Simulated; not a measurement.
A series of runs on HfS2 (1T monolayer).

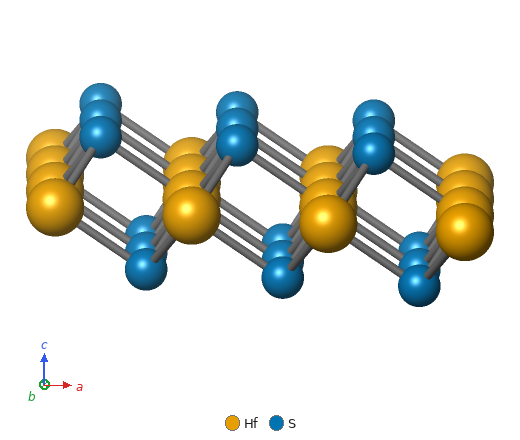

The structure (hafnium orange, sulfur blue). 3×3×1 cells are drawn. Some periodic images of atoms are drawn too.

The cell holds 3 atoms: 1 Hf and 2 S. Its edges and angles: a = 3.656 Å, b = 3.656 Å, c = 29.000 Å, α = 90.0°, β = 90.0°, γ = 120.0°. Vacuum lies along c.

```
Hf S
1.0
     3.65565    0.00000    0.00000
    -1.82782    3.16588    0.00000
     0.00000    0.00000   29.00000
Hf S
1 2
Direct
  0.00000 0.00000 0.50000
  0.33333 0.66667 0.54980
  0.66667 0.33333 0.45020
```

The structure was relaxed with PBE. The runs that relaxed it are not among those shown. Spin-orbit coupling is left out unless a run names it. PAW set soft_2, made with PBE.

G0W0 on PBE, 6×6×1 mesh, default PAW files, bands and screening cutoff raised together. Program: an electronic-structure code.

```tsv
run	1000 / bands	G0W0 gap (eV)
1634 bands, 165 eV	0.612	2.623
427 bands, 66 eV	2.342	2.484
163 bands, 33 eV	6.135	2.431
```

Fit the values against 1000 / bands by a straight line and predict the withheld run, 898 bands, 110 eV (1000 / bands = 1.114). How good is the prediction?

Least squares: the means are x = 3.03 and y = 2.512 eV; Σ(x − x̄)(y − ȳ) = -0.5007 and Σ(x − x̄)² = 15.96, so the slope is -0.03137.

G0W0: 2.607 −0.0314 x eV, with an r.m.s. residual of 0.036 eV. It predicts 2.572 eV; the run gave 2.573 eV, a miss of +0.001 eV, 1 % of the range of the series. The miss is well under the scatter of the fit, which is partly luck.

With all rows in place the slope between neighbours lies between -0.09834 and -0.01393, so the series is no line and its intercept is not to be trusted; the two rows nearest to it give 2.683 eV.

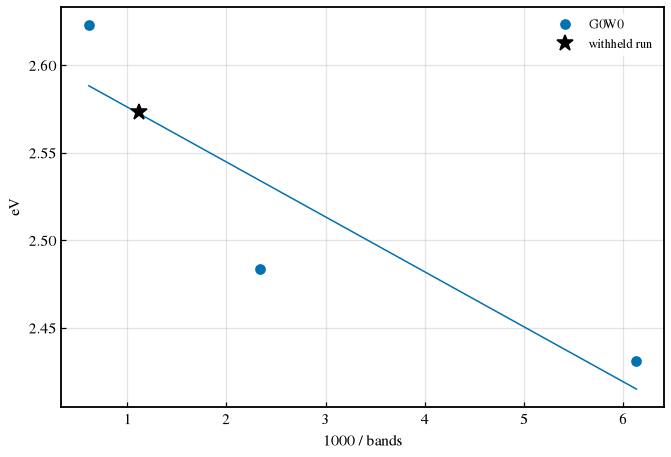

The fit and the withheld run.

Limits: not at the basis limit; coarse mesh for a sheet; no spin-orbit coupling.

Wall times in the study that this comes from, which may hold more runs than are used here (G0W0, PBE, HfS2, 3 atoms, k-mesh 6×6×1, cutoff 420 eV, contour deformation), all on 1 × NVIDIA H100 80GB HBM3 (shared by up to 6 runs) with 3 threads of AMD EPYC 7R13 (Zen 3), shared host:

| empty bands | screening cutoff | wall time |
| --- | --- | --- |
| 879 | 110 eV | 91 s |
| 408 | 66 eV | 42 s |
| 144 | 33 eV | 16 s |
| 1615 | 165 eV | 2.3 min |

[Paths, hosts, dates, memory and timing lines, banners, echoed tables and standing remarks are left out of the program output.]

[Logs are printed without paths, hosts, clocks, repeated set-up lines and the standing remarks that a program may print on its own settings, such as how far it seeks lower states.]

[Runs of the session that timed out or met a known fault of the program may be left out.]

[Cells called generated may have been cut or substituted from an entry of the Crystallography Open Database or the Materials Project.]

[Hosts, paths, dates, database ids (printed as entryN), source tags and the programs' standing remarks are cut or masked in the printed files.]
